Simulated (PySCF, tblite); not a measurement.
# C₂H₂ClF: bond homolysis

Aim: compute the bond homolysis of C₂H₂ClF (`F/C=C/Cl`).

Computed with tblite 0.8.0 and PySCF 2.14.0 and routines of our own; the level stands in each step. Atoms count from 0.

### 1 The system as given

6 atoms, charge 0, multiplicity 1; geometry from: start built from the parent or by distance geometry.

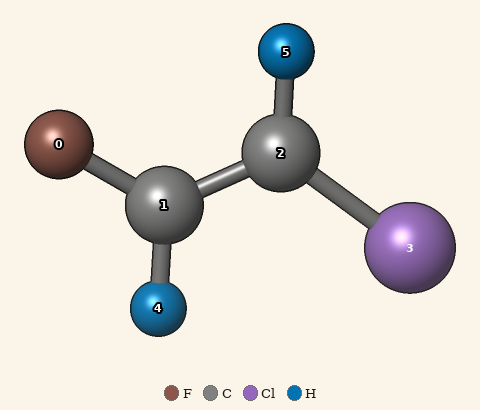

The starting geometry (fluorine brown, carbon grey, chlorine purple, hydrogen blue).

### 2 Relaxing the molecule with GFN2-xTB

Job settings and geometry (Å):

```
{"job": {"kind": "relax", "xc": "GFN2-xTB", "basis": "xTB"}, "charge": 0, "multiplicity": 1}
F     -1.784400     0.431300    -0.001200
C     -0.650500    -0.222100    -0.022400
C      0.568800     0.351100     0.003000
Cl     1.962100    -0.669900    -0.025500
H     -0.691500    -1.326500     0.009600
H      0.601700     1.440100    -0.006600
```

The run is started by

```bash
$ OMP_NUM_THREADS=1 python redox_run.py task.json out
```

This one command runs all jobs of the session in turn.

Output:

```text
step      E/eV     max force
  0    -395.66427    2.648
  1    -395.72565    1.481
  2    -395.75325    0.568
  3    -395.77460    0.428
  4    -395.79162    0.411
  5    -395.79907    0.379
  6    -395.80462    0.287
  7    -395.80749    0.159
  8    -395.80928    0.151
  9    -395.81055    0.118
 10    -395.81149    0.101
 11    -395.81209    0.087
 12    -395.81260    0.085
 13    -395.81323    0.090
 14    -395.81389    0.108
 15    -395.81424    0.064
 16    -395.81431    0.019
 17    -395.81432    0.011
 18    -395.81433    0.009
```

Relaxation path:

```csv
step,energy from step 0 (eV),largest force (eV/Å)
0,0.0000,2.6478
1,-0.0614,1.4814
2,-0.0890,0.5683
3,-0.1103,0.4275
4,-0.1274,0.4114
5,-0.1348,0.3790
6,-0.1404,0.2873
7,-0.1432,0.1589
8,-0.1450,0.1513
9,-0.1463,0.1183
10,-0.1472,0.1011
11,-0.1478,0.0868
12,-0.1483,0.0850
13,-0.1490,0.0898
14,-0.1496,0.1079
15,-0.1500,0.0637
16,-0.1500,0.0191
17,-0.1501,0.0106
18,-0.1501,0.0094
```

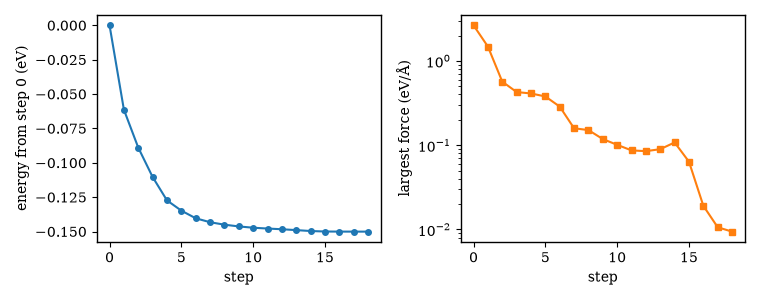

Energy and largest force along the relaxation.

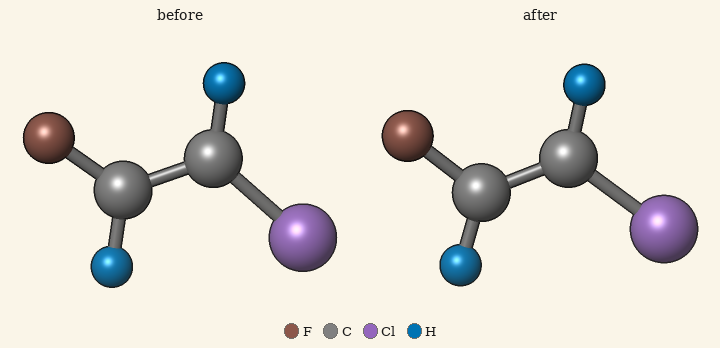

Before and after, at one scale.

Close pairs (by a distance rule), those that changed most:

```csv
bond,before (Å),after (Å),change (Å)
F0–C1,1.309,1.339,+0.030
C1–H4,1.106,1.079,-0.026
C1–C2,1.348,1.322,-0.026
C2–Cl3,1.728,1.709,-0.019
C2–H5,1.090,1.079,-0.011
```

The final coordinates are the input of the step that follows.

### 3 Harmonic vibrations with GFN2-xTB

Job settings and geometry (Å):

```
{"job": {"kind": "ir", "xc": "GFN2-xTB", "basis": "xTB"}, "charge": 0, "multiplicity": 1}
F     -1.760985     0.443331     0.002691
C     -0.630630    -0.273513    -0.004606
C      0.546174     0.328710    -0.009823
Cl     2.006805    -0.558665    -0.017022
H     -0.808035    -1.338131    -0.003437
H      0.652917     1.402248    -0.010953
```

Output:

```text
mode    cm-1     km/mol
  1     247.8      6.75
  2     263.4      6.27
  3     420.8      8.95
  4     688.0      5.02
  5     837.3     13.30
  6     951.8     38.26
  7    1104.9    184.71
  8    1164.7      8.49
  9    1231.1      0.27
 10    1675.9     26.43
 11    3087.3      1.21
 12    3098.0     22.33
ZPE 88.351  H(298)-E 102.306  G(298)-E 16.812 kJ/mol  S 286.75 J/(mol K)
```

The strongest bands and the atoms that carry them (share of the mass-weighted mode):

```csv
cm⁻¹,km/mol,atoms
248,6.8,"C2 33 %, C1 22 %, F0 19 %, Cl3 15 %"
421,8.9,"F0 45 %, Cl3 37 %, C1 16 %"
837,13.3,"C2 61 %, Cl3 16 %, H5 13 %"
952,38.3,"H5 47 %, H4 45 %"
1105,184.7,"C1 44 %, F0 37 %"
1165,8.5,"H5 63 %, H4 21 %"
1676,26.4,"C1 52 %, C2 43 %"
3098,22.3,"H4 71 %, H5 22 %"
```

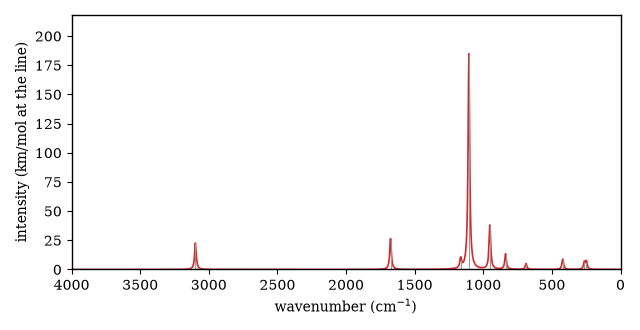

The infrared spectrum from these modes, unscaled. Lines are broadened to a width of 14 cm⁻¹ (Lorentzian).

### 4 Optimising the geometry at PBE0-D3(BJ)/def2-SVP

Settings changed since step 3:

```diff
@@ -1,2 +1,2 @@
-{"job": {"kind": "ir", "xc": "GFN2-xTB", "basis": "xTB"}, "charge": 0, "multiplicity": 1}
+{"job": {"xc": "PBE0", "basis": "def2-SVP", "d3": "d3bj", "grid": 1, "kind": "geom"}, "charge": 0, "multiplicity": 1}
 F     -1.760985     0.443331     0.002691
```

Output:

```text
step   0  E = -636.80200140  max force = 0.017769
step   1  E = -636.80254777  max force = 0.003255
step   2  E = -636.80256671  max force = 0.000244
step   3  E = -636.80256833  max force = 0.000774
step   4  E = -636.80256211  max force = 0.002915
step   5  E = -636.80257446  max force = 0.001904
step   6  E = -636.80258510  max force = 0.000197
optimisation converged
```

Run time: 22 s. Hardware: 1 thread of Intel Xeon at 2.70GHz, shared host.

The steps of the relaxation:

```csv
step,energy from step 0 (eV),largest force component (eV/Å)
0,0.0000,0.9137
1,-0.0149,0.1674
2,-0.0154,0.0125
3,-0.0154,0.0398
4,-0.0153,0.1499
5,-0.0156,0.0979
6,-0.0159,0.0101
```

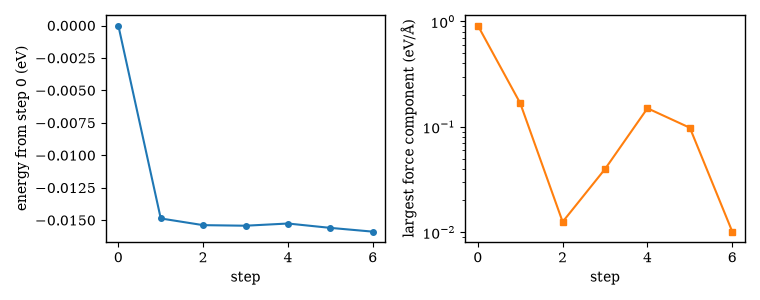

Energy and force, step by step.

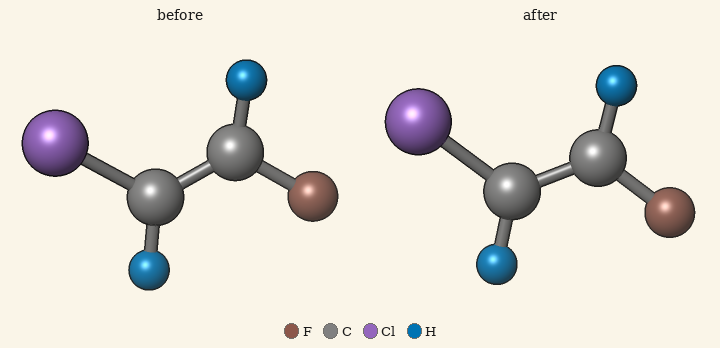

Before and after, at one scale.

Distances of close pairs at the start and the end, largest changes first:

```csv
bond,before (Å),after (Å),change (Å)
C1–H4,1.079,1.094,+0.014
C2–H5,1.079,1.092,+0.013
F0–C1,1.339,1.326,-0.013
C2–Cl3,1.709,1.719,+0.009
C1–C2,1.322,1.331,+0.009
```

The end geometry stands in the next job.

```csv
at the end point,value
point group (found at 0.08 Å tolerance),Cs
"rotational constants (GHz, main isotopes)","54.697, 2.468, 2.361"
dipole moment (D),0.19
```

### 5 Harmonic vibrations (C₂H₂ClF): PBE0-D3(BJ)/def2-SVP

Job settings and geometry (Å):

```
{"job": {"xc": "PBE0", "basis": "def2-SVP", "d3": "d3bj", "grid": 2, "kind": "hessian"}, "charge": 0, "multiplicity": 1}
F     -1.687142     0.653119     0.169979
C     -0.667354    -0.184829     0.042962
C      0.583273     0.260706    -0.046840
Cl     1.916466    -0.811379    -0.209840
H     -0.954130    -1.240090     0.023400
H      0.823466     1.325641    -0.023352
```

Output:

```text
coarse grid: 6128 points
cycle   1  E = -636.7034163854  dE =  4.459e-01  |g| = 4.067e-01  |ddm| = 2.587e+00
cycle   2  E = -636.6828864227  dE =  2.053e-02  |g| = 5.447e-01  |ddm| = 7.891e-01
cycle   3  E = -636.7325935253  dE = -4.971e-02  |g| = 5.179e-02  |ddm| = 4.802e-01
cycle   4  E = -636.7330572649  dE = -4.637e-04  |g| = 1.700e-02  |ddm| = 5.812e-02
cycle   5  E = -636.7331134785  dE = -5.621e-05  |g| = 8.939e-03  |ddm| = 2.465e-02
cycle   6  E = -636.7331340600  dE = -2.058e-05  |g| = 9.937e-04  |ddm| = 9.084e-03
cycle   7  E = -636.7331342836  dE = -2.236e-07  |g| = 2.997e-04  |ddm| = 1.750e-03
final grid: 56512 points
cycle   8  E = -636.8025964220  dE = -1.137e-05  |g| = 4.507e-03  |ddm| = 1.208e-02
cycle   9  E = -636.8025932468  dE =  3.175e-06  |g| = 6.216e-03  |ddm| = 8.750e-03
cycle  10  E = -636.8026009872  dE = -7.740e-06  |g| = 6.879e-04  |ddm| = 5.254e-03
cycle  11  E = -636.8026010794  dE = -9.228e-08  |g| = 1.913e-04  |ddm| = 8.213e-04
cycle  12  E = -636.8026010885  dE = -9.024e-09  |g| = 5.329e-05  |ddm| = 2.414e-04
cycle  13  E = -636.8026010891  dE = -6.871e-10  |g| = 1.293e-05  |ddm| = 5.422e-05
cycle  14  E = -636.8026010892  dE = -3.911e-11  |g| = 2.988e-06  |ddm| = 1.755e-05
converged SCF energy = -636.8026010892

mode    cm-1
  1     271.6
  2     281.7
  3     461.0
  4     822.8
  5     906.1
  6     928.6
  7    1204.9
  8    1226.6
  9    1308.8
 10    1751.8
 11    3231.9
 12    3246.1
ZPE 93.560  H(298)-E 107.079  G(298)-E 22.318 kJ/mol  S 284.29 J/(mol K)
```

Run time: 65 s. Hardware: 1 thread of Intel Xeon at 2.70GHz, shared host; peak memory 1 GiB.

Zero-point energy 93.56 kJ/mol (xTB gave 88.35).

### 6 Single point (C₂H₂ClF): M06-2X/def2-TZVP

Geometry: PBE0-D3(BJ)/def2-SVP.

Job settings and geometry (Å):

```
{"job": {"kind": "sp", "xc": "M06-2X", "basis": "def2-TZVP", "grid": 3}, "charge": 0, "multiplicity": 1}
F     -1.687142     0.653119     0.169979
C     -0.667354    -0.184829     0.042962
C      0.583273     0.260706    -0.046840
Cl     1.916466    -0.811379    -0.209840
H     -0.954130    -1.240090     0.023400
H      0.823466     1.325641    -0.023352
```

Output:

```text
coarse grid: 26920 points
cycle   1  E = -637.3853264451  dE =  5.686e-01  |g| = 4.296e-01  |ddm| = 1.932e+00
cycle   2  E = -637.3858712749  dE = -5.448e-04  |g| = 4.706e-01  |ddm| = 5.127e-01
cycle   3  E = -637.4216868786  dE = -3.582e-02  |g| = 4.720e-02  |ddm| = 2.400e-01
cycle   4  E = -637.4220131143  dE = -3.262e-04  |g| = 1.700e-02  |ddm| = 3.812e-02
cycle   5  E = -637.4220660886  dE = -5.297e-05  |g| = 7.262e-03  |ddm| = 1.883e-02
cycle   6  E = -637.4220782662  dE = -1.218e-05  |g| = 1.786e-03  |ddm| = 5.816e-03
cycle   7  E = -637.4220789890  dE = -7.229e-07  |g| = 6.061e-04  |ddm| = 1.873e-03
final grid: 81000 points
cycle   8  E = -637.4234270932  dE = -8.085e-06  |g| = 2.200e-03  |ddm| = 1.242e-02
cycle   9  E = -637.4234274298  dE = -3.365e-07  |g| = 1.560e-03  |ddm| = 2.513e-03
cycle  10  E = -637.4234278250  dE = -3.952e-07  |g| = 3.949e-04  |ddm| = 1.211e-03
cycle  11  E = -637.4234278593  dE = -3.431e-08  |g| = 1.061e-04  |ddm| = 2.933e-04
cycle  12  E = -637.4234278621  dE = -2.861e-09  |g| = 3.571e-05  |ddm| = 1.105e-04
converged SCF energy = -637.4234278621
```

Wall time 13 s (1 thread of Intel Xeon at 2.70GHz, shared host).

### 7 Optimising the geometry with GFN2-xTB

This step treats C₂HClF radical, labelled `F/[C]=C/Cl` (the label fixes atoms and charge, not where charge and spin sit).

Job settings and geometry (Å):

```
{"job": {"kind": "relax", "xc": "GFN2-xTB", "basis": "xTB"}, "charge": 0, "multiplicity": 2}
F     -1.670900     0.647000     0.164700
C     -0.678100    -0.176200     0.019900
C      0.600700     0.253100    -0.043600
Cl     1.914000    -0.796800    -0.230400
H      0.820200     1.321800    -0.012000
```

Output:

```text
step      E/eV     max force
  0    -379.11416    2.858
  1    -379.14947    2.319
  2    -379.18757    0.446
  3    -379.19311    0.343
  4    -379.20380    0.272
  5    -379.20582    0.251
  6    -379.20924    0.144
  7    -379.21102    0.181
  8    -379.21305    0.173
  9    -379.21440    0.126
 10    -379.21534    0.090
 11    -379.21596    0.100
 12    -379.21667    0.119
 13    -379.21730    0.093
 14    -379.21759    0.038
 15    -379.21764    0.010
```

Relaxation path:

```csv
step,energy from step 0 (eV),largest force (eV/Å)
0,0.0000,2.8577
1,-0.0353,2.3194
2,-0.0734,0.4457
3,-0.0789,0.3430
4,-0.0896,0.2724
5,-0.0917,0.2510
6,-0.0951,0.1442
7,-0.0969,0.1811
8,-0.0989,0.1728
9,-0.1002,0.1258
10,-0.1012,0.0899
11,-0.1018,0.0999
12,-0.1025,0.1192
13,-0.1031,0.0934
14,-0.1034,0.0375
15,-0.1035,0.0097
```

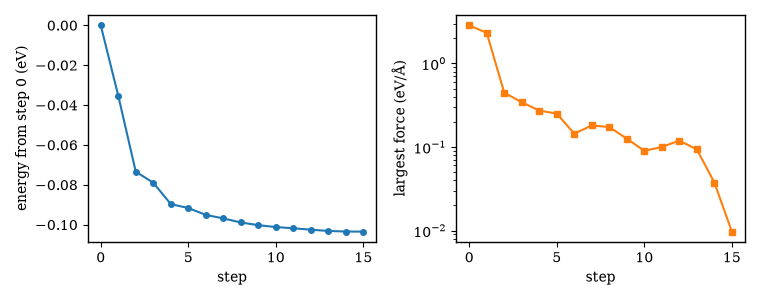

Energy and largest force along the relaxation.

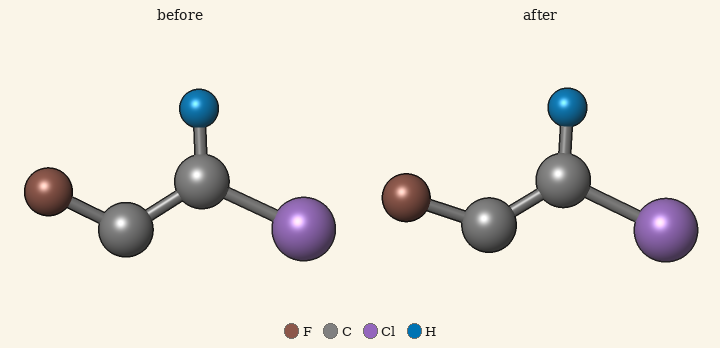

The geometry before (left) and after (right).

Close pairs (by a distance rule), those that changed most:

```csv
bond,before (Å),after (Å),change (Å)
C1–C2,1.350,1.302,-0.049
C2–Cl3,1.692,1.717,+0.025
F0–C1,1.298,1.314,+0.016
C2–H4,1.091,1.091,-0.000
```

The final coordinates are the input of the step that follows.

### 8 Harmonic vibrations with GFN2-xTB

Job settings and geometry (Å):

```
{"job": {"kind": "ir", "xc": "GFN2-xTB", "basis": "xTB"}, "charge": 0, "multiplicity": 2}
F     -1.761905     0.579456     0.164786
C     -0.653079    -0.111877     0.030173
C      0.587139     0.275201    -0.051234
Cl     1.904872    -0.811115    -0.229892
H      0.908926     1.317299    -0.015294
```

Output:

```text
mode    cm-1     km/mol
  1     202.9      8.64
  2     254.8      1.46
  3     391.4      8.01
  4     595.0     24.94
  5     801.2      5.69
  6    1094.5     95.73
  7    1140.0     93.46
  8    1745.7     98.98
  9    2875.1      6.55
ZPE 54.433  H(298)-E 68.664  G(298)-E -18.820 kJ/mol  S 293.42 J/(mol K)
```

Which atoms move in the most intense modes:

```csv
cm⁻¹,km/mol,atoms
203,8.6,"C2 31 %, C1 29 %, F0 24 %, Cl3 11 %"
391,8.0,"Cl3 39 %, F0 38 %, C1 20 %"
595,24.9,"H4 61 %, C2 33 %"
801,5.7,"C2 61 %, Cl3 18 %, H4 10 %"
1094,95.7,"H4 55 %, C2 21 %, F0 15 %"
1140,93.5,"C1 36 %, H4 31 %, F0 23 %"
1746,99.0,"C1 59 %, C2 37 %"
2875,6.5,H4 93 %
```

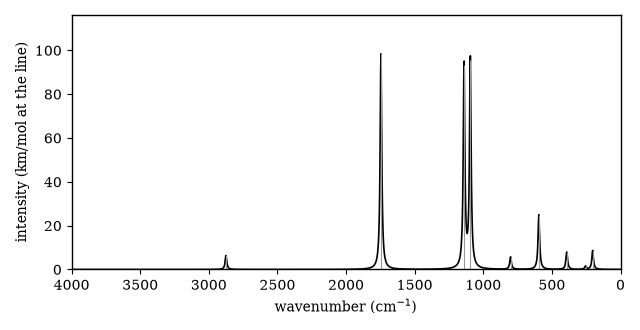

The infrared spectrum from these modes, unscaled. Lines are broadened to a width of 14 cm⁻¹ (Lorentzian).

### 9 Geometry optimisation at PBE0-D3(BJ)/def2-SVP

This step treats C₂HClF radical, labelled `F/[C]=C/Cl` (the label fixes atoms and charge, not where charge and spin sit).

Job settings and geometry (Å):

```
{"job": {"xc": "PBE0", "basis": "def2-SVP", "d3": "d3bj", "grid": 1, "kind": "geom"}, "charge": 0, "multiplicity": 2}
F     -1.761905     0.579456     0.164786
C     -0.653079    -0.111877     0.030173
C      0.587139     0.275201    -0.051234
Cl     1.904872    -0.811115    -0.229892
H      0.908926     1.317299    -0.015294
```

Output:

```text
step   0  E = -636.11541932  max force = 0.036471
step   1  E = -636.11341843  max force = 0.012313
step   2  E = -636.11582940  max force = 0.010548
step   3  E = -636.11657686  max force = 0.001271
step   4  E = -636.11658670  max force = 0.000771
step   5  E = -636.11659416  max force = 0.000527
step   6  E = -636.11659743  max force = 0.000310
optimisation converged
```

Wall time 22 s (1 thread of Intel Xeon at 2.70GHz, shared host).

Relaxation path: (the energy doesn't fall at every step)

```csv
step,energy from step 0 (eV),largest force component (eV/Å)
0,0.0000,1.8754
1,0.0544,0.6332
2,-0.0112,0.5424
3,-0.0315,0.0654
4,-0.0318,0.0396
5,-0.0320,0.0271
6,-0.0321,0.0159
```

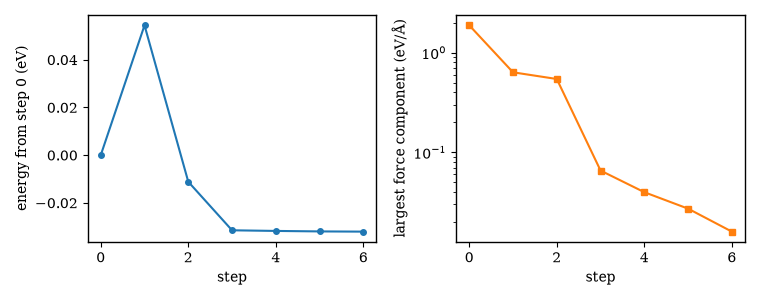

Energy and largest force along the relaxation.

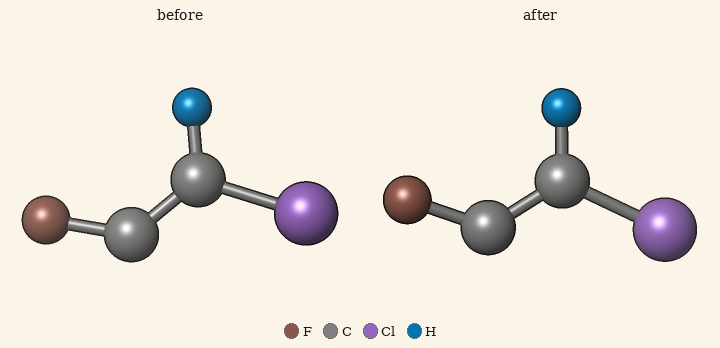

The geometry before (left) and after (right).

Distances of close pairs at the start and the end, largest changes first:

```csv
bond,before (Å),after (Å),change (Å)
C1–C2,1.302,1.322,+0.020
F0–C1,1.314,1.295,-0.019
C2–H4,1.091,1.096,+0.005
C2–Cl3,1.717,1.719,+0.002
```

The next job starts from the end point, and lists it.

```csv
at the end point,value
point group (found at 0.08 Å tolerance),Cs
"rotational constants (GHz, main isotopes)","73.519, 2.454, 2.375"
dipole moment (D),0.94
⟨S²⟩,0.768
```

### 10 Harmonic vibrations (C2HClF radical, F/[C]=C/Cl): PBE0-D3(BJ)/def2-SVP

Job settings and geometry (Å):

```
{"job": {"xc": "PBE0", "basis": "def2-SVP", "d3": "d3bj", "grid": 2, "kind": "hessian"}, "charge": 0, "multiplicity": 2}
F     -1.588625     0.768414     0.620413
C     -0.671929    -0.030815     0.176365
C      0.584031     0.233165    -0.139602
Cl     1.669516    -0.967724    -0.717306
H      0.993704     1.245221    -0.043588
```

Output:

```text
coarse grid: 5504 points
cycle   1  E = -636.0107857641  dE =  5.249e-01  |g| = 2.814e-01  |ddm| = 1.930e+00
cycle   2  E = -635.9885530950  dE =  2.223e-02  |g| = 3.803e-01  |ddm| = 5.967e-01
cycle   3  E = -636.0457088460  dE = -5.716e-02  |g| = 4.631e-02  |ddm| = 3.345e-01
cycle   4  E = -636.0466875045  dE = -9.787e-04  |g| = 1.464e-02  |ddm| = 6.440e-02
cycle   5  E = -636.0468753186  dE = -1.878e-04  |g| = 8.265e-03  |ddm| = 2.936e-02
cycle   6  E = -636.0469551752  dE = -7.986e-05  |g| = 4.193e-03  |ddm| = 1.534e-02
cycle   7  E = -636.0469885430  dE = -3.337e-05  |g| = 2.847e-03  |ddm| = 1.076e-02
cycle   8  E = -636.0470124683  dE = -2.393e-05  |g| = 1.308e-03  |ddm| = 1.134e-02
cycle   9  E = -636.0470189077  dE = -6.439e-06  |g| = 3.642e-04  |ddm| = 7.590e-03
final grid: 51144 points
cycle  10  E = -636.1165454871  dE = -9.551e-06  |g| = 2.551e-03  |ddm| = 7.338e-03
cycle  11  E = -636.1165421401  dE =  3.347e-06  |g| = 3.904e-03  |ddm| = 5.226e-03
cycle  12  E = -636.1165485539  dE = -6.414e-06  |g| = 3.867e-04  |ddm| = 3.492e-03
cycle  13  E = -636.1165486308  dE = -7.689e-08  |g| = 1.212e-04  |ddm| = 5.803e-04
cycle  14  E = -636.1165486441  dE = -1.334e-08  |g| = 7.322e-05  |ddm| = 2.099e-04
cycle  15  E = -636.1165486537  dE = -9.575e-09  |g| = 3.238e-05  |ddm| = 1.854e-04
cycle  16  E = -636.1165486569  dE = -3.212e-09  |g| = 1.993e-05  |ddm| = 1.197e-04
cycle  17  E = -636.1165486583  dE = -1.412e-09  |g| = 7.348e-06  |ddm| = 1.025e-04
cycle  18  E = -636.1165486585  dE = -1.713e-10  |g| = 2.085e-06  |ddm| = 4.089e-05
cycle  19  E = -636.1165486585  dE = -1.194e-11  |g| = 4.992e-07  |ddm| = 9.597e-06
converged SCF energy = -636.1165486585

mode    cm-1
  1     250.1
  2     280.3
  3     448.7
  4     732.6
  5     887.1
  6    1202.5
  7    1219.3
  8    1770.7
  9    3189.0
ZPE 59.695  H(298)-E 73.253  G(298)-E -12.975 kJ/mol  S 289.21 J/(mol K)
```

Wall time 82 s (1 thread of Intel Xeon at 2.70GHz, shared host); peak memory 0.96 GiB.

Zero-point energy 59.70 kJ/mol (xTB gave 54.43).

(Part 1 of 4 ends here.)
